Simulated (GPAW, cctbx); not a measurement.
# What bonds do to a routine refinement of Sr₃SbN

Sr₃SbN in the cubic space group Pm3̄m, a = 5.216 Å. X-ray intensities were simulated from a PBE density from GPAW (a 550 eV cutoff and 5 × 5 × 5 k-points), with known thermal motion and noise (60,000 counts for the strongest reflection, and 1.5 % on top), and then refined in cctbx with spherical atoms, as is usual. The goodness of fit tells how far the misfit exceeds the noise, for three ranges of the data; d is the spacing of the reflecting planes.

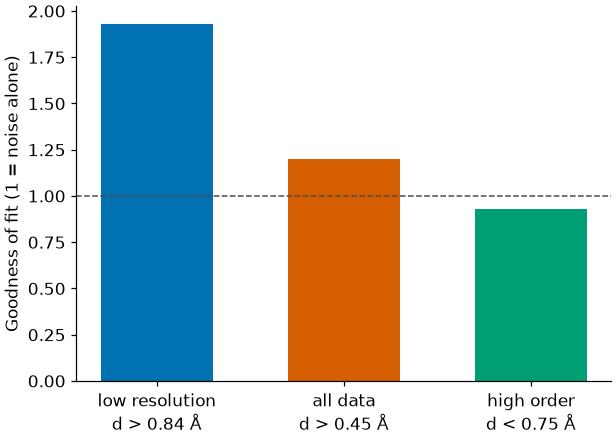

With the low-resolution data alone the goodness of fit is 1.9, with the high-order data 0.9. The shared and shifted outer electrons show at low angles; at high angles the cores do nearly all of the scattering, and they stay spherical. In all three fits the displacement parameters stay within 5 % or three standard uncertainties of the true ones.

| data | unique reflections | goodness of fit | R1 (%) |
| --- | --- | --- | --- |
| low resolution | 44 | 1.93 | 0.39 |
| all data | 210 | 1.20 | 0.35 |
| high order | 155 | 0.93 | 0.32 |

The run says nothing on whether this crystal structure is the stable one.

Run times and hardware (Sr3SbN), on shared hosts:

| program | run | level | atoms | k-mesh | cutoff | hardware | runs | wall time |
| --- | --- | --- | --- | --- | --- | --- | --- | --- |
| GPAW | SCF and density | PBE | 5 | 5×5×5 | 550 eV | 4 MPI ranks of AMD EPYC 9R14 (Zen 4) | 1 | 9 s |
| cctbx | simulated reflections | – | – | – | – | 1 thread of AMD EPYC 9R14 (Zen 4) | 1 | 0.23 s |
| cctbx | refinement | – | – | – | – | 1 thread of AMD EPYC 9R14 (Zen 4) | 3 | 0.3 to 0.35 s each |

Each time is that of one step. Some steps read the files of earlier runs, which need not all be listed here.
